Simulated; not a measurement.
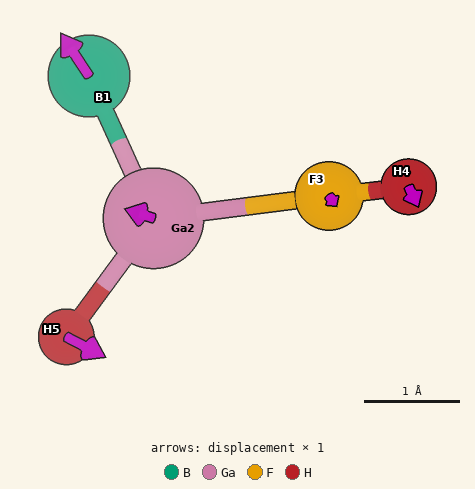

A relaxation of GaBH2F (multiplicity 2). The starting structure is drawn; purple arrows show the displacements, at their true length. The two geometries are superimposed by the best rigid fit.

Style: ball-and-stick. Shown at a tilt.

Level of theory: UKS PBE-D4/def2-SVP. (force threshold 0.03 eV/Å; at most 250 steps)

Describe the change and its energy.

After 5 geometry steps the energy has fallen by 1.411 eV. The largest force component goes from 4 to 0.023 eV/Å. The largest move after the best rigid fit is that of B1, 0.61 Å. By element the largest moves are B 0.61 Å, H 0.54 Å, Ga 0.37 Å, F 0.16 Å. Among the contacts that change: Ga2–F3 2.005 → 2.451 Å, B1–Ga2 1.765 → 2.102 Å, Ga2–H5 1.553 → 1.610 Å, F3–H4 0.910 → 0.939 Å. Among the angles between lasting bonds that change: B1–Ga2–H5 115.4° → 153.1°.

A run of the calculation behind this (5 atoms in its input) took 26 s of wall time on 2 threads of Arm Neoverse V1. The host was shared, so the time is rough. The program was a development build.
